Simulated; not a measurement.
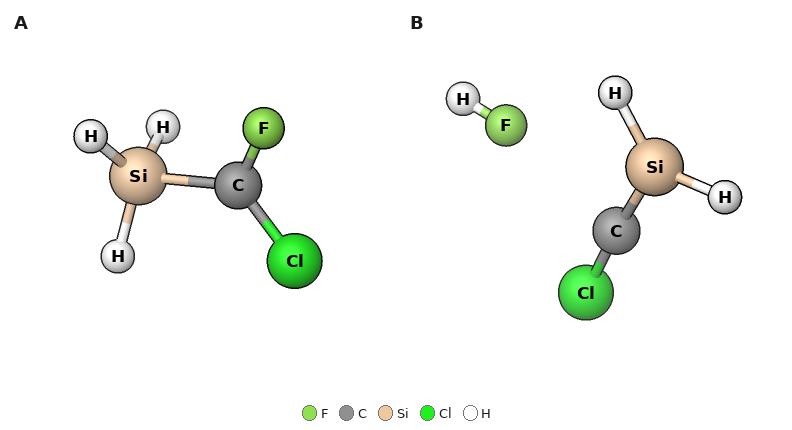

2 stationary structures of one formula. State: charge +1, singlet. Geometries: PBE0-D4/def2-TZVP. Electronic energies: B3LYP-D4/def2-TZVPP, without zero-point energy. No frequency run is at hand to confirm each as a minimum. Each is one conformer, not always the lowest.

Which structure is the most stable?

A is lowest (C1); B lies 1.647 eV above it (Cs).

Cost: two timed runs behind this (B3LYP-D4/def2-TZVPP; inputs of 7 atoms) needed 3 s of wall time each, on 2 threads of Arm Neoverse V1. The hosts were shared with other jobs. The program was a development build.
